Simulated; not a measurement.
**Molecular dynamics of AlSiH₃ClOF (part 1 of 6)**

The run: molecular dynamics of AlSiH₃ClOF. Method and program: RKS revPBE/STO-3G.

It belongs to a series of runs on one base structure; here: dynamics from the start. Figures and captions count atoms from 1; the log counts them from 0 in places.

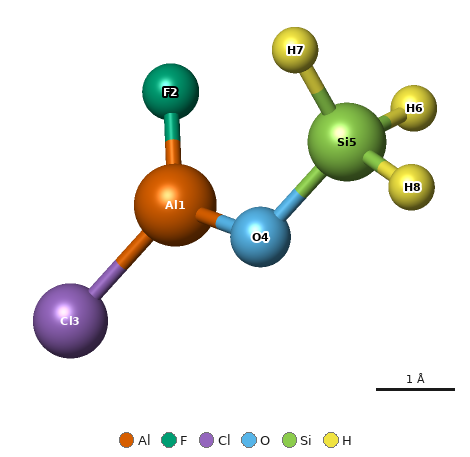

The input geometry (ball-and-stick view, seen at a tilt; atoms are numbered from 1 in the order of the input). Sticks mark near contacts. Bond lengths as drawn: Al–Cl 2.10 Å, Al–F 1.64 Å, Al–O 1.70 Å, H–Si 1.46 to 1.47 Å and O–Si 1.73 Å.

Key numbers:

- outcome: finished
- mean temperature over the second half: 44 K
- trajectory: 250 steps, 125 fs
- ensemble: nve
- temperature in the input: 100.0 K
- time step: 0.5 fs
- potential energy (last step): −31432.8650 eV
- mean-field energy (last step): −31432.8650 eV
- largest force (length of the vector) (last step): 0.630 eV/Å
- hardware: 1 thread of Arm Neoverse V2, 24 GiB of memory available, shared host
- wall time: 6.1 min
- peak memory: 0.087 GiB

Remarks:

So short a trajectory is not equilibrated.

Input file:
```yaml
crystal:
  periodic: [false, false, false]
  atoms:
    - { symbol: Al, position_ang: [-0.023937, -0.082476, -0.135919] }
    - { symbol: F, position_ang: [-0.369377, -0.040233, 1.470138] }
    - { symbol: Cl, position_ang: [1.817357, 0.661835, -0.806224] }
    - { symbol: O, position_ang: [-1.068532, -0.698083, -1.333505] }
    - { symbol: Si, position_ang: [-2.588791, -1.309519, -0.791232] }
    - { symbol: H, position_ang: [-2.442262, -2.426964, 0.147274] }
    - { symbol: H, position_ang: [-3.405633, -0.280935, -0.138737] }
    - { symbol: H, position_ang: [-3.291926, -1.783925, -1.978695] }
basis:
  gaussian: { orbitals: STO-3G }
hamiltonian:
  xc: revpbe
md:
  timestep: 0.5
  n_steps: 250
  ensemble: nve
  temperature: 100.0
  initial_velocities: maxwell_boltzmann
  seed: 859373
```

Launched with:
```bash
dft run input.yaml --threads 1 --pin off --max-ram 2048MiB --backend cpu --events-out ev --progress --plain --runs-dir out
```

Log:
```
Engine: dft, aarch64-unknown-linux-gnu
Functional definition: revPBE
  parameter kappa = 1.245
  parameter beta = 0.06672455060314922
  exchange = pbe_x(kappa = kappa, mu = beta*pi^2/3)
  correlation = pbe_c(beta = beta)
527 factors; integrals over basis functions are off by at most 1.5e-5 eV
mean field evaluation 1: about -31427.3928 eV, gradient 3.9e1 eV
mean field evaluation 2: about -31409.0541 eV, gradient 9.3e1 eV
mean field evaluation 4: about -31432.6725 eV, gradient 8.8e0 eV
mean field evaluation 8: about -31432.8969 eV, gradient 1.5e-1 eV
mean field -31432.89703134 eV, -1155.1376599190 hartree, gradient 3.6e-5 eV, S^2 0.000000; 0 other end points of the search recorded, 0 dependent functions left out
the calculation of the forces begins
reference -31432.89705674 eV, -1155.1376608524 hartree; 32, 32 occupied and 8, 8 virtual orbitals, 527 factors
md step     0: t =     0.00 fs  T =   100.0 K  F+E_penalty+E_count = -31432.89703134 eV  E_kin = 0.077556 eV  conserved = -31432.81947534 eV  (22 SCF iters)
these checks for a lower state are left out or cut short: starts, cluster_reference, orbital_swaps, neighbouring_geometries, increment
527 factors; integrals over basis functions are off by at most 1.5e-5 eV
mean field evaluation 16: about -31432.8960 eV, gradient 1.8e-1 eV
mean field -31432.89610388 eV, -1155.1376258353 hartree, gradient 2.3e-5 eV, S^2 0.000000; 0 other end points of the search recorded, 0 dependent functions left out
the calculation of the forces begins
reference -31432.89612927 eV, -1155.1376267684 hartree; 32, 32 occupied and 8, 8 virtual orbitals, 527 factors
md step     1: t =     0.50 fs  T =    98.8 K  F+E_penalty+E_count = -31432.89610388 eV  E_kin = 0.076638 eV  conserved = -31432.81946557 eV  (20 SCF iters)
[... from here on the SCF iterations and repeated set-up lines of each step are left out, up to the last step ...]
md step     2: t =     1.00 fs  T =    95.5 K  F+E_penalty+E_count = -31432.89350250 eV  E_kin = 0.074061 eV  conserved = -31432.81944183 eV  (20 SCF iters)
md step     3: t =     1.50 fs  T =    90.5 K  F+E_penalty+E_count = -31432.88959634 eV  E_kin = 0.070187 eV  conserved = -31432.81940947 eV  (20 SCF iters)
md step     4: t =     2.00 fs  T =    84.5 K  F+E_penalty+E_count = -31432.88489310 eV  E_kin = 0.065518 eV  conserved = -31432.81937502 eV  (20 SCF iters)
md step     5: t =     2.50 fs  T =    78.1 K  F+E_penalty+E_count = -31432.87993557 eV  E_kin = 0.060591 eV  conserved = -31432.81934490 eV  (20 SCF iters)
md step     6: t =     3.00 fs  T =    72.0 K  F+E_penalty+E_count = -31432.87519996 eV  E_kin = 0.055876 eV  conserved = -31432.81932414 eV  (20 SCF iters)
md step     7: t =     3.50 fs  T =    66.7 K  F+E_penalty+E_count = -31432.87101571 eV  E_kin = 0.051700 eV  conserved = -31432.81931555 eV  (20 SCF iters)
md step     8: t =     4.00 fs  T =    62.1 K  F+E_penalty+E_count = -31432.86752036 eV  E_kin = 0.048201 eV  conserved = -31432.81931932 eV  (20 SCF iters)
md step     9: t =     4.50 fs  T =    58.4 K  F+E_penalty+E_count = -31432.86465661 eV  E_kin = 0.045323 eV  conserved = -31432.81933323 eV  (20 SCF iters)
md step    10: t =     5.00 fs  T =    55.3 K  F+E_penalty+E_count = -31432.86220971 eV  E_kin = 0.042857 eV  conserved = -31432.81935241 eV  (20 SCF iters)
md step    11: t =     5.50 fs  T =    52.2 K  F+E_penalty+E_count = -31432.85988009 eV  E_kin = 0.040509 eV  conserved = -31432.81937133 eV  (20 SCF iters)
md step    12: t =     6.00 fs  T =    49.0 K  F+E_penalty+E_count = -31432.85737367 eV  E_kin = 0.037990 eV  conserved = -31432.81938403 eV  (20 SCF iters)
md step    13: t =     6.50 fs  T =    45.3 K  F+E_penalty+E_count = -31432.85449475 eV  E_kin = 0.035109 eV  conserved = -31432.81938604 eV  (20 SCF iters)
md step    14: t =     7.00 fs  T =    41.1 K  F+E_penalty+E_count = -31432.85121861 eV  E_kin = 0.031844 eV  conserved = -31432.81937497 eV  (20 SCF iters)
md step    15: t =     7.50 fs  T =    36.6 K  F+E_penalty+E_count = -31432.84772667 eV  E_kin = 0.028375 eV  conserved = -31432.81935177 eV  (20 SCF iters)
md step    16: t =     8.00 fs  T =    32.3 K  F+E_penalty+E_count = -31432.84439000 eV  E_kin = 0.025069 eV  conserved = -31432.81932088 eV  (20 SCF iters)
md step    17: t =     8.50 fs  T =    28.9 K  F+E_penalty+E_count = -31432.84169892 eV  E_kin = 0.022410 eV  conserved = -31432.81928931 eV  (20 SCF iters)
md step    18: t =     9.00 fs  T =    26.9 K  F+E_penalty+E_count = -31432.84015205 eV  E_kin = 0.020887 eV  conserved = -31432.81926520 eV  (20 SCF iters)
md step    19: t =     9.50 fs  T =    26.9 K  F+E_penalty+E_count = -31432.84013002 eV  E_kin = 0.020875 eV  conserved = -31432.81925516 eV  (20 SCF iters)
md step    20: t =    10.00 fs  T =    29.0 K  F+E_penalty+E_count = -31432.84179023 eV  E_kin = 0.022528 eV  conserved = -31432.81926272 eV  (20 SCF iters)
md step    21: t =    10.50 fs  T =    33.2 K  F+E_penalty+E_count = -31432.84501278 eV  E_kin = 0.025726 eV  conserved = -31432.81928693 eV  (24 SCF iters)
md step    22: t =    11.00 fs  T =    38.8 K  F+E_penalty+E_count = -31432.84941587 eV  E_kin = 0.030093 eV  conserved = -31432.81932256 eV  (20 SCF iters)
md step    23: t =    11.50 fs  T =    45.2 K  F+E_penalty+E_count = -31432.85443716 eV  E_kin = 0.035075 eV  conserved = -31432.81936169 eV  (20 SCF iters)
md step    24: t =    12.00 fs  T =    51.7 K  F+E_penalty+E_count = -31432.85945670 eV  E_kin = 0.040061 eV  conserved = -31432.81939608 eV  (20 SCF iters)
md step    25: t =    12.50 fs  T =    57.4 K  F+E_penalty+E_count = -31432.86392697 eV  E_kin = 0.044508 eV  conserved = -31432.81941919 eV  (20 SCF iters)
md step    26: t =    13.00 fs  T =    62.0 K  F+E_penalty+E_count = -31432.86747621 eV  E_kin = 0.048049 eV  conserved = -31432.81942770 eV  (20 SCF iters)
md step    27: t =    13.50 fs  T =    65.2 K  F+E_penalty+E_count = -31432.86996227 eV  E_kin = 0.050540 eV  conserved = -31432.81942186 eV  (20 SCF iters)
md step    28: t =    14.00 fs  T =    67.1 K  F+E_penalty+E_count = -31432.87146987 eV  E_kin = 0.052065 eV  conserved = -31432.81940516 eV  (20 SCF iters)
md step    29: t =    14.50 fs  T =    68.2 K  F+E_penalty+E_count = -31432.87225789 eV  E_kin = 0.052875 eV  conserved = -31432.81938287 eV  (20 SCF iters)
md step    30: t =    15.00 fs  T =    68.7 K  F+E_penalty+E_count = -31432.87267488 eV  E_kin = 0.053314 eV  conserved = -31432.81936116 eV  (20 SCF iters)
md step    31: t =    15.50 fs  T =    69.3 K  F+E_penalty+E_count = -31432.87306231 eV  E_kin = 0.053717 eV  conserved = -31432.81934550 eV  (20 SCF iters)
md step    32: t =    16.00 fs  T =    70.1 K  F+E_penalty+E_count = -31432.87366771 eV  E_kin = 0.054328 eV  conserved = -31432.81933969 eV  (20 SCF iters)
md step    33: t =    16.50 fs  T =    71.2 K  F+E_penalty+E_count = -31432.87458401 eV  E_kin = 0.055239 eV  conserved = -31432.81934523 eV  (20 SCF iters)
md step    34: t =    17.00 fs  T =    72.7 K  F+E_penalty+E_count = -31432.87572605 eV  E_kin = 0.056365 eV  conserved = -31432.81936093 eV  (20 SCF iters)
md step    35: t =    17.50 fs  T =    74.1 K  F+E_penalty+E_count = -31432.87684849 eV  E_kin = 0.057465 eV  conserved = -31432.81938337 eV  (20 SCF iters)
md step    36: t =    18.00 fs  T =    75.0 K  F+E_penalty+E_count = -31432.87760123 eV  E_kin = 0.058194 eV  conserved = -31432.81940725 eV  (20 SCF iters)
md step    37: t =    18.50 fs  T =    75.0 K  F+E_penalty+E_count = -31432.87761274 eV  E_kin = 0.058186 eV  conserved = -31432.81942654 eV  (20 SCF iters)
md step    38: t =    19.00 fs  T =    73.7 K  F+E_penalty+E_count = -31432.87658516 eV  E_kin = 0.057149 eV  conserved = -31432.81943574 eV  (20 SCF iters)
md step    39: t =    19.50 fs  T =    70.9 K  F+E_penalty+E_count = -31432.87438129 eV  E_kin = 0.054950 eV  conserved = -31432.81943105 eV  (20 SCF iters)
md step    40: t =    20.00 fs  T =    66.6 K  F+E_penalty+E_count = -31432.87108301 eV  E_kin = 0.051672 eV  conserved = -31432.81941146 eV  (20 SCF iters)
md step    41: t =    20.50 fs  T =    61.4 K  F+E_penalty+E_count = -31432.86700430 eV  E_kin = 0.047624 eV  conserved = -31432.81937988 eV  (20 SCF iters)
md step    42: t =    21.00 fs  T =    55.8 K  F+E_penalty+E_count = -31432.86264788 eV  E_kin = 0.043305 eV  conserved = -31432.81934252 eV  (20 SCF iters)
md step    43: t =    21.50 fs  T =    50.7 K  F+E_penalty+E_count = -31432.85860991 eV  E_kin = 0.039303 eV  conserved = -31432.81930667 eV  (19 SCF iters)
md step    44: t =    22.00 fs  T =    46.6 K  F+E_penalty+E_count = -31432.85545541 eV  E_kin = 0.036175 eV  conserved = -31432.81928091 eV  (20 SCF iters)
md step    45: t =    22.50 fs  T =    44.2 K  F+E_penalty+E_count = -31432.85358926 eV  E_kin = 0.034318 eV  conserved = -31432.81927119 eV  (19 SCF iters)
md step    46: t =    23.00 fs  T =    43.7 K  F+E_penalty+E_count = -31432.85316406 eV  E_kin = 0.033885 eV  conserved = -31432.81927947 eV  (24 SCF iters)
md step    47: t =    23.50 fs  T =    44.8 K  F+E_penalty+E_count = -31432.85405008 eV  E_kin = 0.034747 eV  conserved = -31432.81930310 eV  (20 SCF iters)
md step    48: t =    24.00 fs  T =    47.1 K  F+E_penalty+E_count = -31432.85587692 eV  E_kin = 0.036541 eV  conserved = -31432.81933562 eV  (20 SCF iters)
md step    49: t =    24.50 fs  T =    50.0 K  F+E_penalty+E_count = -31432.85813406 eV  E_kin = 0.038765 eV  conserved = -31432.81936877 eV  (20 SCF iters)
md step    50: t =    25.00 fs  T =    52.7 K  F+E_penalty+E_count = -31432.86030015 eV  E_kin = 0.040905 eV  conserved = -31432.81939478 eV  (20 SCF iters)
md step    51: t =    25.50 fs  T =    54.9 K  F+E_penalty+E_count = -31432.86196495 eV  E_kin = 0.042557 eV  conserved = -31432.81940834 eV  (20 SCF iters)
md step    52: t =    26.00 fs  T =    56.1 K  F+E_penalty+E_count = -31432.86291345 eV  E_kin = 0.043506 eV  conserved = -31432.81940762 eV  (20 SCF iters)
md step    53: t =    26.50 fs  T =    56.4 K  F+E_penalty+E_count = -31432.86315546 eV  E_kin = 0.043761 eV  conserved = -31432.81939435 eV  (20 SCF iters)
md step    54: t =    27.00 fs  T =    56.1 K  F+E_penalty+E_count = -31432.86289957 eV  E_kin = 0.043527 eV  conserved = -31432.81937299 eV  (20 SCF iters)
md step    55: t =    27.50 fs  T =    55.6 K  F+E_penalty+E_count = -31432.86248319 eV  E_kin = 0.043134 eV  conserved = -31432.81934951 eV  (20 SCF iters)
md step    56: t =    28.00 fs  T =    55.4 K  F+E_penalty+E_count = -31432.86227783 eV  E_kin = 0.042948 eV  conserved = -31432.81933005 eV  (20 SCF iters)
md step    57: t =    28.50 fs  T =    55.8 K  F+E_penalty+E_count = -31432.86259162 eV  E_kin = 0.043272 eV  conserved = -31432.81931967 eV  (20 SCF iters)
md step    58: t =    29.00 fs  T =    57.1 K  F+E_penalty+E_count = -31432.86358871 eV  E_kin = 0.044267 eV  conserved = -31432.81932139 eV  (20 SCF iters)
md step    59: t =    29.50 fs  T =    59.2 K  F+E_penalty+E_count = -31432.86524113 eV  E_kin = 0.045906 eV  conserved = -31432.81933562 eV  (20 SCF iters)
md step    60: t =    30.00 fs  T =    61.8 K  F+E_penalty+E_count = -31432.86732216 eV  E_kin = 0.047962 eV  conserved = -31432.81936010 eV  (20 SCF iters)
md step    61: t =    30.50 fs  T =    64.5 K  F+E_penalty+E_count = -31432.86944310 eV  E_kin = 0.050053 eV  conserved = -31432.81939042 eV  (20 SCF iters)
md step    62: t =    31.00 fs  T =    66.7 K  F+E_penalty+E_count = -31432.87112624 eV  E_kin = 0.051706 eV  conserved = -31432.81941997 eV  (20 SCF iters)
md step    63: t =    31.50 fs  T =    67.6 K  F+E_penalty+E_count = -31432.87190470 eV  E_kin = 0.052462 eV  conserved = -31432.81944236 eV  (20 SCF iters)
md step    64: t =    32.00 fs  T =    67.0 K  F+E_penalty+E_count = -31432.87142613 eV  E_kin = 0.051974 eV  conserved = -31432.81945206 eV  (20 SCF iters)
md step    65: t =    32.50 fs  T =    64.6 K  F+E_penalty+E_count = -31432.86954171 eV  E_kin = 0.050096 eV  conserved = -31432.81944604 eV  (20 SCF iters)
md step    66: t =    33.00 fs  T =    60.5 K  F+E_penalty+E_count = -31432.86635614 eV  E_kin = 0.046933 eV  conserved = -31432.81942355 eV  (20 SCF iters)
md step    67: t =    33.50 fs  T =    55.2 K  F+E_penalty+E_count = -31432.86222770 eV  E_kin = 0.042839 eV  conserved = -31432.81938889 eV  (20 SCF iters)
md step    68: t =    34.00 fs  T =    49.5 K  F+E_penalty+E_count = -31432.85770488 eV  E_kin = 0.038356 eV  conserved = -31432.81934912 eV  (20 SCF iters)
md step    69: t =    34.50 fs  T =    44.0 K  F+E_penalty+E_count = -31432.85341518 eV  E_kin = 0.034102 eV  conserved = -31432.81931295 eV  (20 SCF iters)
md step    70: t =    35.00 fs  T =    39.5 K  F+E_penalty+E_count = -31432.84992846 eV  E_kin = 0.030640 eV  conserved = -31432.81928843 eV  (24 SCF iters)
md step    71: t =    35.50 fs  T =    36.6 K  F+E_penalty+E_count = -31432.84763103 eV  E_kin = 0.028350 eV  conserved = -31432.81928068 eV  (20 SCF iters)
md step    72: t =    36.00 fs  T =    35.3 K  F+E_penalty+E_count = -31432.84664583 eV  E_kin = 0.027355 eV  conserved = -31432.81929035 eV  (20 SCF iters)
md step    73: t =    36.50 fs  T =    35.5 K  F+E_penalty+E_count = -31432.84682196 eV  E_kin = 0.027508 eV  conserved = -31432.81931353 eV  (20 SCF iters)
md step    74: t =    37.00 fs  T =    36.7 K  F+E_penalty+E_count = -31432.84779536 eV  E_kin = 0.028452 eV  conserved = -31432.81934303 eV  (20 SCF iters)
md step    75: t =    37.50 fs  T =    38.3 K  F+E_penalty+E_count = -31432.84910070 eV  E_kin = 0.029730 eV  conserved = -31432.81937061 eV  (20 SCF iters)
md step    76: t =    38.00 fs  T =    39.9 K  F+E_penalty+E_count = -31432.85030079 eV  E_kin = 0.030912 eV  conserved = -31432.81938922 eV  (20 SCF iters)
md step    77: t =    38.50 fs  T =    40.9 K  F+E_penalty+E_count = -31432.85109746 eV  E_kin = 0.031703 eV  conserved = -31432.81939475 eV  (20 SCF iters)
md step    78: t =    39.00 fs  T =    41.3 K  F+E_penalty+E_count = -31432.85139732 eV  E_kin = 0.032011 eV  conserved = -31432.81938620 eV  (20 SCF iters)
md step    79: t =    39.50 fs  T =    41.2 K  F+E_penalty+E_count = -31432.85132339 eV  E_kin = 0.031956 eV  conserved = -31432.81936730 eV  (20 SCF iters)
md step    80: t =    40.00 fs  T =    41.0 K  F+E_penalty+E_count = -31432.85116943 eV  E_kin = 0.031827 eV  conserved = -31432.81934273 eV  (20 SCF iters)
md step    81: t =    40.50 fs  T =    41.3 K  F+E_penalty+E_count = -31432.85132070 eV  E_kin = 0.032002 eV  conserved = -31432.81931847 eV  (20 SCF iters)
md step    82: t =    41.00 fs  T =    42.4 K  F+E_penalty+E_count = -31432.85215587 eV  E_kin = 0.032855 eV  conserved = -31432.81930098 eV  (20 SCF iters)
md step    83: t =    41.50 fs  T =    44.7 K  F+E_penalty+E_count = -31432.85395046 eV  E_kin = 0.034656 eV  conserved = -31432.81929457 eV  (20 SCF iters)
md step    84: t =    42.00 fs  T =    48.4 K  F+E_penalty+E_count = -31432.85680499 eV  E_kin = 0.037503 eV  conserved = -31432.81930155 eV  (20 SCF iters)
md step    85: t =    42.50 fs  T =    53.2 K  F+E_penalty+E_count = -31432.86060747 eV  E_kin = 0.041286 eV  conserved = -31432.81932157 eV  (20 SCF iters)
md step    86: t =    43.00 fs  T =    58.9 K  F+E_penalty+E_count = -31432.86503889 eV  E_kin = 0.045687 eV  conserved = -31432.81935164 eV  (20 SCF iters)
md step    87: t =    43.50 fs  T =    64.8 K  F+E_penalty+E_count = -31432.86962091 eV  E_kin = 0.050234 eV  conserved = -31432.81938659 eV  (20 SCF iters)
md step    88: t =    44.00 fs  T =    70.1 K  F+E_penalty+E_count = -31432.87379793 eV  E_kin = 0.054378 eV  conserved = -31432.81942002 eV  (19 SCF iters)
md step    89: t =    44.50 fs  T =    74.3 K  F+E_penalty+E_count = -31432.87703888 eV  E_kin = 0.057593 eV  conserved = -31432.81944547 eV  (20 SCF iters)
md step    90: t =    45.00 fs  T =    76.7 K  F+E_penalty+E_count = -31432.87893925 eV  E_kin = 0.059481 eV  conserved = -31432.81945782 eV  (20 SCF iters)
md step    91: t =    45.50 fs  T =    77.2 K  F+E_penalty+E_count = -31432.87930156 eV  E_kin = 0.059847 eV  conserved = -31432.81945454 eV  (20 SCF iters)
md step    92: t =    46.00 fs  T =    75.7 K  F+E_penalty+E_count = -31432.87817470 eV  E_kin = 0.058738 eV  conserved = -31432.81943651 eV  (20 SCF iters)
md step    93: t =    46.50 fs  T =    72.8 K  F+E_penalty+E_count = -31432.87583931 eV  E_kin = 0.056431 eV  conserved = -31432.81940812 eV  (20 SCF iters)
md step    94: t =    47.00 fs  T =    68.8 K  F+E_penalty+E_count = -31432.87273872 eV  E_kin = 0.053362 eV  conserved = -31432.81937634 eV  (20 SCF iters)
md step    95: t =    47.50 fs  T =    64.5 K  F+E_penalty+E_count = -31432.86936938 eV  E_kin = 0.050020 eV  conserved = -31432.81934893 eV  (24 SCF iters)
md step    96: t =    48.00 fs  T =    60.4 K  F+E_penalty+E_count = -31432.86615884 eV  E_kin = 0.046826 eV  conserved = -31432.81933257 eV  (20 SCF iters)
md step    97: t =    48.50 fs  T =    56.8 K  F+E_penalty+E_count = -31432.86336413 eV  E_kin = 0.044034 eV  conserved = -31432.81933048 eV  (20 SCF iters)
md step    98: t =    49.00 fs  T =    53.7 K  F+E_penalty+E_count = -31432.86102096 eV  E_kin = 0.041679 eV  conserved = -31432.81934159 eV  (20 SCF iters)
md step    99: t =    49.50 fs  T =    51.1 K  F+E_penalty+E_count = -31432.85895817 eV  E_kin = 0.039597 eV  conserved = -31432.81936118 eV  (20 SCF iters)
md step   100: t =    50.00 fs  T =    48.3 K  F+E_penalty+E_count = -31432.85687054 eV  E_kin = 0.037488 eV  conserved = -31432.81938237 eV  (20 SCF iters)
md step   101: t =    50.50 fs  T =    45.2 K  F+E_penalty+E_count = -31432.85442677 eV  E_kin = 0.035029 eV  conserved = -31432.81939803 eV  (20 SCF iters)
md step   102: t =    51.00 fs  T =    41.2 K  F+E_penalty+E_count = -31432.85138051 eV  E_kin = 0.031978 eV  conserved = -31432.81940286 eV  (20 SCF iters)
md step   103: t =    51.50 fs  T =    36.4 K  F+E_penalty+E_count = -31432.84765405 eV  E_kin = 0.028259 eV  conserved = -31432.81939460 eV  (20 SCF iters)
md step   104: t =    52.00 fs  T =    30.9 K  F+E_penalty+E_count = -31432.84337559 eV  E_kin = 0.024001 eV  conserved = -31432.81937418 eV  (19 SCF iters)
md step   105: t =    52.50 fs  T =    25.2 K  F+E_penalty+E_count = -31432.83886525 eV  E_kin = 0.019520 eV  conserved = -31432.81934530 eV  (19 SCF iters)
md step   106: t =    53.00 fs  T =    19.7 K  F+E_penalty+E_count = -31432.83457703 eV  E_kin = 0.015264 eV  conserved = -31432.81931351 eV  (19 SCF iters)
md step   107: t =    53.50 fs  T =    15.1 K  F+E_penalty+E_count = -31432.83101194 eV  E_kin = 0.011727 eV  conserved = -31432.81928489 eV  (19 SCF iters)
md step   108: t =    54.00 fs  T =    12.1 K  F+E_penalty+E_count = -31432.82862190 eV  E_kin = 0.009357 eV  conserved = -31432.81926487 eV  (19 SCF iters)
md step   109: t =    54.50 fs  T =    10.9 K  F+E_penalty+E_count = -31432.82772324 eV  E_kin = 0.008466 eV  conserved = -31432.81925729 eV  (19 SCF iters)
md step   110: t =    55.00 fs  T =    11.8 K  F+E_penalty+E_count = -31432.82843580 eV  E_kin = 0.009172 eV  conserved = -31432.81926365 eV  (19 SCF iters)
md step   111: t =    55.50 fs  T =    14.7 K  F+E_penalty+E_count = -31432.83065897 eV  E_kin = 0.011376 eV  conserved = -31432.81928282 eV  (17 SCF iters)
md step   112: t =    56.00 fs  T =    19.1 K  F+E_penalty+E_count = -31432.83408945 eV  E_kin = 0.014778 eV  conserved = -31432.81931122 eV  (17 SCF iters)
md step   113: t =    56.50 fs  T =    24.4 K  F+E_penalty+E_count = -31432.83827830 eV  E_kin = 0.018935 eV  conserved = -31432.81934341 eV  (17 SCF iters)
md step   114: t =    57.00 fs  T =    30.1 K  F+E_penalty+E_count = -31432.84271754 eV  E_kin = 0.023344 eV  conserved = -31432.81937308 eV  (17 SCF iters)
md step   115: t =    57.50 fs  T =    35.5 K  F+E_penalty+E_count = -31432.84693959 eV  E_kin = 0.027545 eV  conserved = -31432.81939439 eV  (16 SCF iters)
md step   116: t =    58.00 fs  T =    40.2 K  F+E_penalty+E_count = -31432.85060901 eV  E_kin = 0.031206 eV  conserved = -31432.81940329 eV  (20 SCF iters)
```
